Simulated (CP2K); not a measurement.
# HF/3-21G run of C3H8O (SMILES CCCO)

Aim: the energy change on altering one bond length of C3H8O at HF/3-21G, from 2 runs. 

The results are computed with CP2K 2026.2.

## 1. The structure to begin with

The species is C3H8O (12 atoms), meant as a singlet with charge 0. As SMILES, `CCCO`. The shape is that of a PBE0-D4/def2-TZVP optimisation. This is one conformer, not always the lowest.

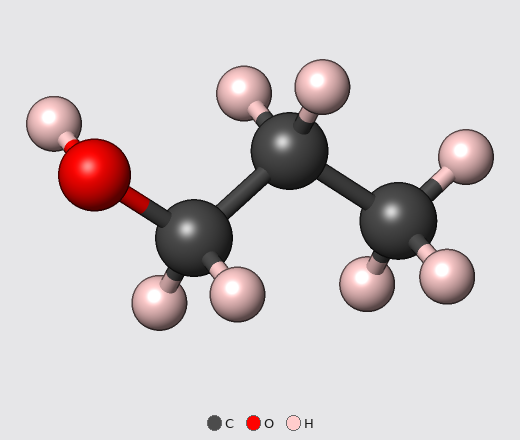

Viewed from a chosen angle; carbon dark grey, oxygen red, hydrogen pink.

## 2. The energy at HF/3-21G

The input, calc.inp:

```
&FORCE_EVAL
  METHOD QS
  &DFT
    BASIS_SET_FILE_NAME ./3_21g.basis
    POTENTIAL_FILE_NAME POTENTIAL
    &QS
      METHOD GAPW
      EPS_DEFAULT 1.0E-10
    &END
    &MGRID
      CUTOFF 280
      REL_CUTOFF 50
      NGRIDS 4
    &END
    # cluster boundary conditions
    &POISSON
      PERIODIC NONE
      POISSON_SOLVER MULTIPOLE
    &END
    &SCF
      SCF_GUESS ATOMIC
      EPS_SCF 1.0E-07
      MAX_SCF 100
      ADDED_MOS 3
      &DIAGONALIZATION
        ALGORITHM STANDARD
      &END
      &MIXING
        METHOD DIRECT_P_MIXING
        ALPHA 0.4
      &END
    &END
    # exchange and correlation
    &XC
      &XC_FUNCTIONAL NONE
      &END
      # exact exchange
      &HF
        FRACTION 1
        &SCREENING
          EPS_SCHWARZ 1.0E-10
        &END
        &MEMORY
          MAX_MEMORY 1050
        &END
      &END
    &END
    # extra output
    &PRINT
      &MOMENTS
        PERIODIC F
        REFERENCE COM
        MAX_MOMENT 1
      &END
      &MO ON
        ENERGIES T
        OCCUPATION_NUMBERS T
        NDIGITS 6
        &EACH
          QS_SCF 0
        &END
        ADD_LAST NUMERIC
      &END
      &LOWDIN ON
      &END
      &HIRSHFELD OFF
      &END
      &MO_MOLDEN ON
        NDIGITS 8
      &END
    &END
  &END
  # atoms, cell and kinds
  &SUBSYS
    # box in angstrom
    &CELL
      ABC 10.3 11.1 9.5
      PERIODIC NONE
    &END
    &COORD
      UNIT bohr
      C     -1.8313336     2.1527760    -0.4733764
      C     -0.3059467     0.2150508     0.9955077
      C      1.5157493    -1.2302117    -0.6774668
      O      3.0286641    -2.9695156     0.6649946
      H     -2.9406028     1.2587466    -1.9702285
      H     -3.1422366     3.1673700     0.7543787
      H     -0.5980983     3.5517403    -1.3632484
      H     -1.5868030    -1.1298672     1.9182610
      H      0.7713862     1.1325129     2.5038871
      H      0.4677072    -2.1780983    -2.2034207
      H      2.8359120     0.0805023    -1.5779213
      H      1.9313001    -4.1551298     1.4928836
    &END
    &TOPOLOGY
      &CENTER_COORDINATES
      &END
    &END
    &KIND C
      BASIS_SET 3-21G
      POTENTIAL ALL
      LEBEDEV_GRID 194
      RADIAL_GRID 100
    &END
    &KIND O
      BASIS_SET 3-21G
      POTENTIAL ALL
      LEBEDEV_GRID 194
      RADIAL_GRID 100
    &END
    &KIND H
      BASIS_SET 3-21G
      POTENTIAL ALL
      LEBEDEV_GRID 194
      RADIAL_GRID 100
    &END
  &END
&END

&GLOBAL
  PROJECT calc
  RUN_TYPE ENERGY
  PRINT_LEVEL MEDIUM
&END
```

On the command line:

```console
OMP_NUM_THREADS=1 cp2k.psmp -i calc.inp > calc.out 2>&1
```

Output:

```text
CP2K| version string:                                       CP2K version 2026.2
[...]
 GLOBAL| Method name                                                        CP2K
[...]
 GLOBAL| Run type                                                         ENERGY
[...]
 DFT| Spin restricted Kohn-Sham (RKS) calculation                            RKS
 DFT| Multiplicity                                                             1
[...]
 DFT| Charge                                                                   0
[...]
 QS| Method:                                                                GAPW
[...]
 QS| Density cutoff [a.u.]:                                                140.0
[...]
 QS| Relative density cutoff [a.u.]:                                        25.0
[...]
                             - Atoms:                                         12
[...]
                             - Spherical basis functions:                     52
[...]
 Number of electrons:                                                         34
[...]
     1 P_Mix/Diag. 0.40E+00    0.7     0.50944018      -193.3328145825 -1.93E+02
[...]
    15 DIIS/Diag.  0.99E-07    0.3     0.00000008      -192.0422760896 -1.71E-13
  *** SCF run converged in    15 steps ***
[...]
  Overlap energy of the core charge distribution:               0.00000562983994
  Self energy of the core charge distribution:               -171.53215175597731
  Core Hamiltonian energy:                                    -23.47253980353671
  Hartree energy:                                              61.02015170811837
  Exchange-correlation energy:                                  0.00000000000000
  Hartree-Fock Exchange energy:                               -26.58329752304888
[...]
                     Mulliken Population Analysis
 #  Atom  Element  Kind  Atomic population                           Net charge
       1     C        1          6.589195                             -0.589195
       2     C        1          6.482042                             -0.482042
       3     C        1          6.034971                             -0.034971
       4     O        2          8.683020                             -0.683020
       5     H        3          0.801150                              0.198850
       6     H        3          0.790924                              0.209076
       7     H        3          0.797280                              0.202720
       8     H        3          0.806486                              0.193514
       9     H        3          0.774266                              0.225734
      10     H        3          0.827092                              0.172908
      11     H        3          0.783913                              0.216087
      12     H        3          0.629662                              0.370338
[...]
  Dipole moment [Debye]
    X= -0.2071876E+01 Y=  0.1609790E+00 Z=  0.4957380E-02  Total=      2.0781266
 ENERGY| Total FORCE_EVAL ( QS ) energy [hartree]           -192.042276089601273
[...]
```

It took 5.4 s on 1 thread of Arm Neoverse V1, shared host; peak memory 0.56 GiB.

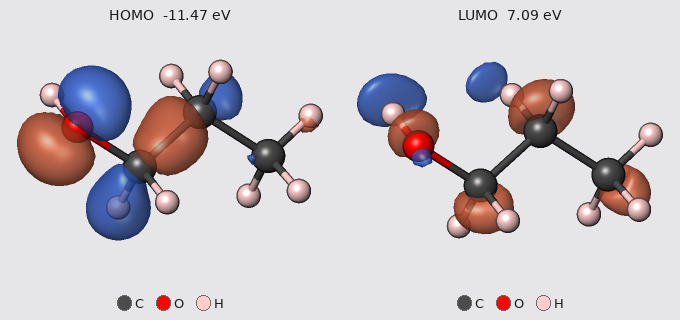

Frontier orbitals of this run, surfaces at ±0.2 Å^-3/2.

## 3. The distorted shape, same level

The input, gas.inp:

```
&FORCE_EVAL
   METHOD Quickstep
   &DFT
      BASIS_SET_FILE_NAME ./3_21g.basis
      POTENTIAL_FILE_NAME POTENTIAL
      &QS
         METHOD GAPW
         EPS_DEFAULT 1.0E-10
      &END QS
      ! plane-wave cutoff in Ry
      &MGRID
         CUTOFF 280
         REL_CUTOFF 50
         NGRIDS 4
      &END MGRID
      ! isolated system
      &POISSON
         PERIODIC NONE
         POISSON_SOLVER MULTIPOLE
      &END POISSON
      ! SCF settings
      &SCF
         SCF_GUESS ATOMIC
         EPS_SCF 1.0E-07
         MAX_SCF 80
         ADDED_MOS 3
         &DIAGONALIZATION
            ALGORITHM STANDARD
         &END DIAGONALIZATION
         &MIXING
            METHOD DIRECT_P_MIXING
            ALPHA 0.4
         &END MIXING
      &END SCF
      ! exchange and correlation
      &XC
         &XC_FUNCTIONAL NONE
         &END XC_FUNCTIONAL
         ! exact exchange
         &HF
            FRACTION 1
            &SCREENING
               EPS_SCHWARZ 1.0E-10
            &END SCREENING
            &MEMORY
               MAX_MEMORY 1050
            &END MEMORY
         &END HF
      &END XC
      &PRINT
         &MOMENTS
            PERIODIC F
            REFERENCE COM
            MAX_MOMENT 1
         &END MOMENTS
         &MO ON
            ENERGIES T
            OCCUPATION_NUMBERS T
            NDIGITS 6
            &EACH
               QS_SCF 0
            &END EACH
            ADD_LAST NUMERIC
         &END MO
         &LOWDIN ON
         &END LOWDIN
         &HIRSHFELD OFF
         &END HIRSHFELD
      &END PRINT
   &END DFT
   ! atoms, cell and kinds
   &SUBSYS
      &CELL
         ABC 10.3 11.6 9.5
         PERIODIC NONE
      &END CELL
      &COORD
         SCALED T
         C    0.40883010   0.63360427   0.46526316
         C    0.48719903   0.54520772   0.54708421
         C    0.58079126   0.47927668   0.45389474
         O    0.65851942   0.39993185   0.52867368
         H    0.35183981   0.59281978   0.38188421
         H    0.34148058   0.67988875   0.53365263
         H    0.47218932   0.69742323   0.41569474
         H    0.42139320   0.48385427   0.59848421
         H    0.54254854   0.58706116   0.63110526
         H    0.52694660   0.43603530   0.36889474
         H    0.64861650   0.53906978   0.40373684
         H    0.55703796   0.30257677   0.61168211
      &END COORD
      &KIND C
         BASIS_SET 3-21G
         POTENTIAL ALL
         LEBEDEV_GRID 194
         RADIAL_GRID 100
      &END KIND
      &KIND O
         BASIS_SET 3-21G
         POTENTIAL ALL
         LEBEDEV_GRID 194
         RADIAL_GRID 100
      &END KIND
      &KIND H
         BASIS_SET 3-21G
         POTENTIAL ALL
         LEBEDEV_GRID 194
         RADIAL_GRID 100
      &END KIND
   &END SUBSYS
&END FORCE_EVAL

&GLOBAL
   PROJECT_NAME gas
   RUN_TYPE ENERGY
   PRINT_LEVEL MEDIUM
&END GLOBAL
```

On the command line:

```console
OMP_NUM_THREADS=1 cp2k.psmp -i gas.inp > gas.out 2>&1
```

Output:

```text
CP2K| version string:                                       CP2K version 2026.2
[...]
 GLOBAL| Method name                                                        CP2K
[...]
 GLOBAL| Run type                                                         ENERGY
[...]
 DFT| Spin restricted Kohn-Sham (RKS) calculation                            RKS
 DFT| Multiplicity                                                             1
[...]
 DFT| Charge                                                                   0
[...]
 QS| Method:                                                                GAPW
[...]
 QS| Density cutoff [a.u.]:                                                140.0
[...]
 QS| Relative density cutoff [a.u.]:                                        25.0
[...]
                             - Atoms:                                         12
[...]
                             - Spherical basis functions:                     52
[...]
 Number of electrons:                                                         34
[...]
     1 P_Mix/Diag. 0.40E+00    0.7     0.45569212      -192.8550405247 -1.93E+02
[...]
    22 DIIS/Diag.  0.13E-06    0.3     0.00000008      -191.8849500173 -1.99E-13
  *** SCF run converged in    22 steps ***
[...]
  Overlap energy of the core charge distribution:               0.00000557798054
  Self energy of the core charge distribution:               -171.53215175597731
  Core Hamiltonian energy:                                    -24.02420843067773
  Hartree energy:                                              61.57893831863113
  Exchange-correlation energy:                                  0.00000000000000
  Hartree-Fock Exchange energy:                               -26.32772246191684
[...]
                     Mulliken Population Analysis
 #  Atom  Element  Kind  Atomic population                           Net charge
       1     C        1          6.593467                             -0.593467
       2     C        1          6.468971                             -0.468971
       3     C        1          6.042974                             -0.042974
       4     O        2          8.449036                             -0.449036
       5     H        3          0.800840                              0.199160
       6     H        3          0.789526                              0.210474
       7     H        3          0.799962                              0.200038
       8     H        3          0.797486                              0.202514
       9     H        3          0.775232                              0.224768
      10     H        3          0.811879                              0.188121
      11     H        3          0.774649                              0.225351
      12     H        3          0.895978                              0.104022
[...]
  Dipole moment [Debye]
    X= -0.1868013E+01 Y=  0.6402706E+00 Z= -0.3392513E+00  Total=      2.0036241
 ENERGY| Total FORCE_EVAL ( QS ) energy [hartree]           -191.884950017321472
[...]
```

Wall time 7.5 s (1 thread of Arm Neoverse V1, shared host); peak memory 0.56 GiB.

## 4. What came out

At HF/3-21G:

```
                                                          quantity          value
                                         first shape: total energy  -192.04228 Eh
                                        first shape: dipole moment         2.08 D
                                          first shape: HOMO energy      -11.47 eV
                                          first shape: LUMO energy        7.09 eV
                                        first shape: HOMO–LUMO gap       18.56 eV
                                     distorted shape: total energy  -191.88495 Eh
                                    distorted shape: dipole moment         2.00 D
                                      distorted shape: HOMO energy      -10.87 eV
                                      distorted shape: LUMO energy        1.55 eV
                                    distorted shape: HOMO–LUMO gap       12.42 eV
energy change with the O4–H12 bond stretched from 0.961 to 1.729 Å       4.281 eV
```

**Reading.** With the O4–H12 bond stretched from 0.961 to 1.729 Å the energy rises by 4.28 eV (413 kJ/mol). The first shape isn't relaxed at this level, so the change isn't measured from a minimum. A restricted reference can't describe the breaking bond well at this length.
